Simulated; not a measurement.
**Single-point calculation of C$_{4}$H$_{8}$ (charge +1)**

System: C$_{4}$H$_{8}$, charge +1, multiplicity 2.
Method: CCSD(T)/6-31G*, UHF.

The geometry is that of the parent species in another charge or spin state. The geometry comes from this level: PBE0-D4/def2-TZVP.

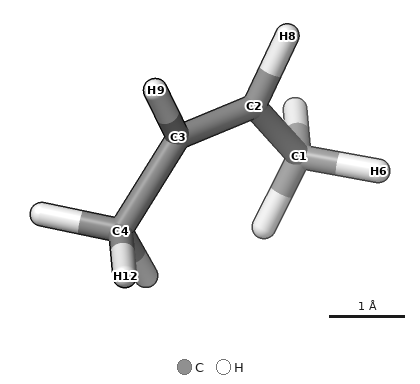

Fig. 1: The structure as given in the input (stick view, seen at a tilt; atoms are numbered from 1 in the order of the input).

## The input
```yaml
basis:
  gaussian:
    orbitals: "6-31G*"
    fitting: {mean_field: def2-universal-jkfit, correlation: def2-TZVP-rifit.json}
crystal:
  periodic: [false, false, false]
  atoms:
    - {symbol: C, position_ang: [-1.021990, 1.259800, -0.102080]}
    - {symbol: C, position_ang: [-0.674530, 0.097590, 0.764880]}
    - {symbol: C, position_ang: [0.275700, -0.810920, 0.562050]}
    - {symbol: C, position_ang: [1.227960, -0.891580, -0.582400]}
    - {symbol: H, position_ang: [-2.064420, 1.199680, -0.431230]}
    - {symbol: H, position_ang: [-0.924520, 2.199130, 0.451770]}
    - {symbol: H, position_ang: [-0.394570, 1.329310, -0.990670]}
    - {symbol: H, position_ang: [-1.277230, -0.006670, 1.664540]}
    - {symbol: H, position_ang: [0.382190, -1.593540, 1.310170]}
    - {symbol: H, position_ang: [1.119850, -1.844880, -1.109860]}
    - {symbol: H, position_ang: [1.088360, -0.090460, -1.308280]}
    - {symbol: H, position_ang: [2.263210, -0.847470, -0.228900]}
total_charge: 1
magnetization: {spin_polarized: true, initial_magnetization: 1}
correlation: {method: ccsd_t}
scf: {omitted_lower_state_checks: [cluster_reference, increment]}
```

Launched with:
```bash
dft run input.yaml --threads 1 --pin off --max-ram 3480MiB --events-out events.jsonl --progress --plain --runs-dir runs
```

## Log
```
Functional definition: HF
  name "HF"
  exchange = exact_x
  correlation = 0
these checks for a lower state are left out or cut short: cluster_reference, increment
444 factors; integrals over basis functions are off by at most 5.3e-2 eV
424 factors; integrals over basis functions are off by at most 3.6e-2 eV
mean field evaluation 1: about -4236.6990 eV, gradient 2.3e1 eV
mean field evaluation 2: about -4239.5760 eV, gradient 8.1e0 eV
mean field evaluation 4: about -4240.0519 eV, gradient 7.2e-1 eV
mean field -4240.06607422 eV, -155.8195542076 hartree, gradient 1.3e-6 eV, S^2 0.755133; 0 other end points of the search recorded, 0 dependent functions left out
4 core orbitals not correlated: weight in the atoms' cores, before any rotation towards them, 1.000 or more for the frozen orbitals, at most 0.000 for the correlated occupied ones
reference -4240.06607422 eV, -155.8195542076 hartree; 12, 11 occupied and 60, 61 virtual orbitals, 424 factors
second order -12.83333768 eV of doubles, -0.00000000 eV of singles
cycle   1  -13.82976125 eV  change    -1.0e0 eV  update   8.8e-2
cycle   2  -14.25594705 eV  change   -4.3e-1 eV  update   2.8e-2
cycle   3  -14.33874889 eV  change   -8.3e-2 eV  update   1.8e-2
cycle   4  -14.34382425 eV  change   -5.1e-3 eV  update   9.0e-3
cycle   5  -14.34178251 eV  change    2.0e-3 eV  update   4.4e-3
cycle   6  -14.34199237 eV  change   -2.1e-4 eV  update   1.4e-3
cycle   7  -14.34190964 eV  change    8.3e-5 eV  update   3.8e-4
cycle   8  -14.34193673 eV  change   -2.7e-5 eV  update   1.2e-4
cycle   9  -14.34195653 eV  change   -2.0e-5 eV  update   4.0e-5
cycle  10  -14.34195395 eV  change    2.6e-6 eV  update   1.2e-5
perturbative correction -0.41555531 eV, -0.0152713759 hartree
Total energy: -4254.82358348 eV, -156.3618826699 hartree
Checks for a lower state left out: cluster_reference, increment
```

## Results in brief

```csv
quantity,value
outcome,converged
total energy,−156.361883 hartree
SCF energy,−155.819554 hartree
MP2 energy,−156.291171 hartree
CCSD energy,−156.346611 hartree
correlation energy,−0.542328 hartree
(T) correction,−0.015271 hartree
basis functions,76
T1 diagnostic,0.018
⟨S²⟩,0.755
SCF solution under orbital rotations,stable
hardware,"1 thread of Arm Neoverse V2, 112 GiB of memory available, shared host"
wall time,10 s
peak memory,0.37 GiB
```
